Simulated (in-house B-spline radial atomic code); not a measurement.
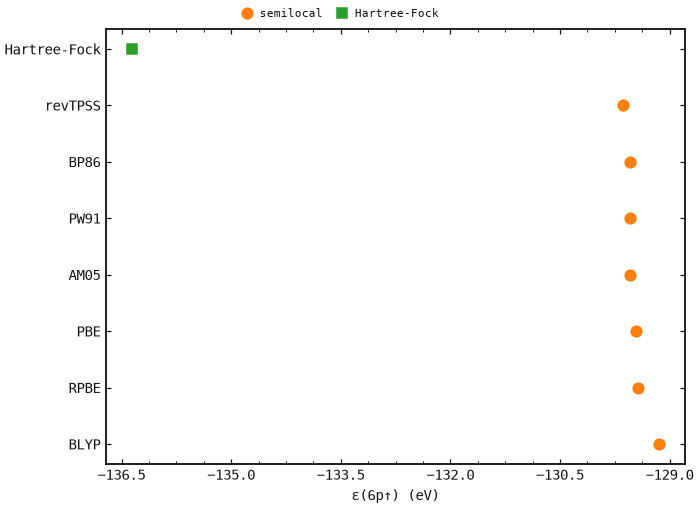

U⁹⁺ (Z = 92, 83 electrons) in the configuration [Xe] 4f14 5d10 6s2 6p3 (high spin). All runs are scalar-relativistic, spin-polarised and spherical, computed with an in-house B-spline radial code (spin-free X2C). Hartree-Fock is the average over the configuration. The plot shows the eigenvalue (eV) of the 6p up orbital by 8 methods.

**How much do the methods differ, and in which order?**

The deepest is Hartree-Fock (−136.4) and the shallowest BLYP (−129.1), a spread of 7.20 eV. In order (eV): Hartree-Fock (−136.4), revTPSS (−129.6), BP86 (−129.5), PW91 (−129.5), AM05 (−129.5), PBE (−129.5), RPBE (−129.4), BLYP (−129.1). On the whole, exact exchange removes self-interaction and deepens occupied levels.

Run times: 8 timed runs behind this needed 0.31 to 0.56 s of wall time each (median 0.34 s), on one thread (processor not recorded).
